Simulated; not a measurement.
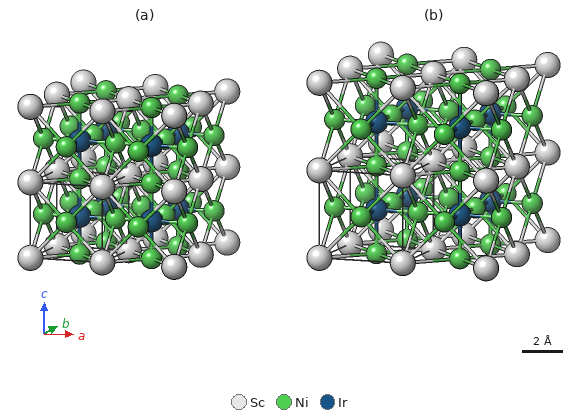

The structure of crystalline ScNi₃Ir (built on the cubic perovskite type) (coarse preliminary run) before (left) and after (right) a relaxation, at one scale.

The picture is a ball-and-stick view of the cell of the calculation, repeated 2 × 2 × 2 with one cell outlined, seen slightly off an axis.

Case: cubic perovskite type (Pm-3m, No. 221).

All numbers below come from an electronic-structure code, DFT PBE, scalar-relativistic, plane waves, PAW. Set-up: plane-wave cutoff 420 eV; k-point mesh 4 × 4 × 4; occupations gaussian; smearing width 0.1 eV; no spin polarisation; cell and atoms relaxed; force threshold 0.04 eV/Å; at most 70 steps.

**Summarise the run.**

No atom moves by more than 0.005 Å relative to the cell. The volume changes by +55.8 %, with a = b = c 3.886 → 4.505 Å (+15.9 %). Some distances before and after: Ni–Sc 2.748 → 3.185 Å, Ir–Ni 1.943 → 2.252 Å. The space group stays Pm-3m (No. 221). The energy falls by 9.601 eV per cell of the calculation in 6 accepted moves (8 points after the start). All forces vanish by symmetry, so only the cell relaxes. Pressure: 140.51 GPa at the start and 0.21 GPa at the end. The SCF was repeated twice at an unchanged geometry on a basis and grid sized afresh for the cell, which shifted the energy by 0.334 eV per cell of the calculation at most.

Limits of the set-up: the k-point mesh may be coarse for a cell with partly filled bands; an element that often carries a moment was run without spin polarisation.

Cost: the PBE cell relaxation behind this (5 atoms in its input) took 27 s (wall time) on one thread of Arm Neoverse V1, with a peak memory of 0.4 GiB. The command was `dft run input.yaml --threads 1 --pin off --max-ram 2560MiB --backend cpu --events-out ev --progress --plain --runs-dir out`. The host was shared, and the program was a development build.
